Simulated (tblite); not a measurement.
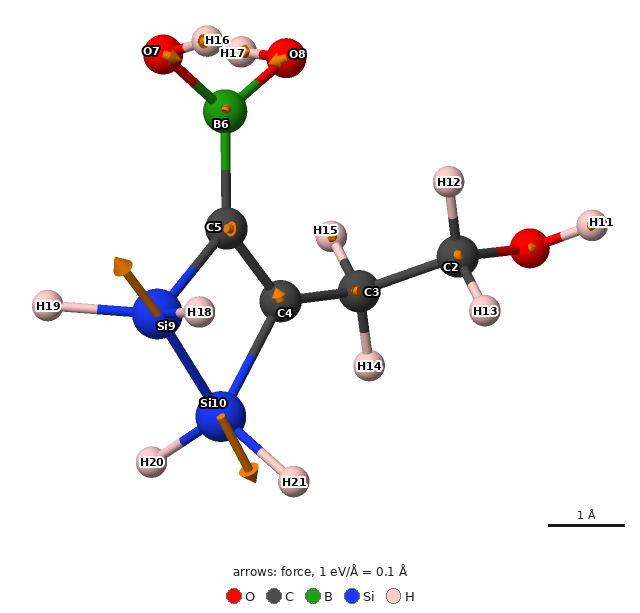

Starting geometry of C4H11BO3Si2 with the computed forces as orange arrows. The picture is a ball-and-stick view, seen at a tilt.

Theory: GFN2-xTB geometry optimisation, gas phase (tblite 0.8.0). 

**What follows when this structure is relaxed?**

It isn't relaxed: the largest force vector, on a Si atom, is 12.10 eV/Å. The final displacements have little in common with the starting forces (cosine between the two patterns 0.17). The energy falls by 300.6 kJ/mol in 269 geometry steps. The largest move after the best rigid fit is that of an H atom, 1.83 Å. By element the largest moves are H 1.83 Å, O 0.62 Å, C 0.33 Å, Si 0.33 Å, B 0.11 Å. Among the contacts that change: Si–Si 2.004 → 2.339 Å, B–O 1.472 → 1.368 Å, B–O 1.454 → 1.357 Å, C–C 1.414 → 1.352 Å. Bond angles that change, for instance: H–Si–H 118.4° → 104.3°, B–O–H 104.1° → 116.5°, H–Si–H 118.6° → 106.9°. Among other motions, torsion angles change about B–O by about 90°, B–O by about 90°, C–C by about 25°.

Run time: the GFN2-xTB geometry optimisation behind this (21 atoms in its input) took 4.9 s (wall time) on one thread of Arm Neoverse N1, with a peak memory of 0.18 GiB. The host was shared, so the time is rough.
